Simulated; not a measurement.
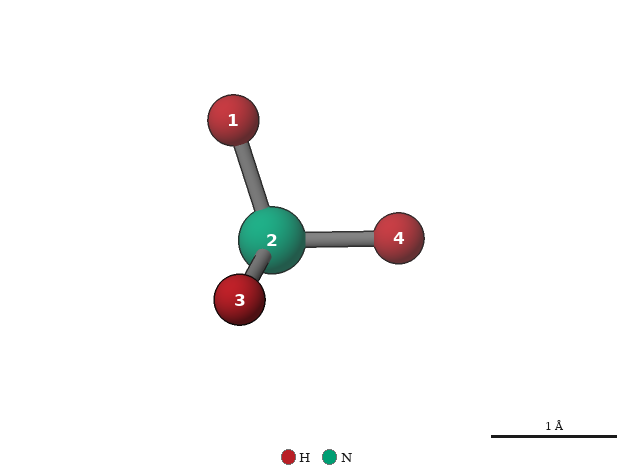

Numbered structure. Computed geometry: PBE0-D4/def2-TZVP optimisation.

Which atoms are bonded, and how long are the bonds?

| bond | length (Å) |
| --- | --- |
| H1–N2 | 1.013 |
| N2–H3 | 1.013 |
| N2–H4 | 1.013 |

Cost: the PBE0-D4/def2-TZVP relaxation behind this (4 atoms in its input) took 0.75 s on 4 threads of Arm Neoverse V2. The host was shared, so the time is rough. The program was a development build.
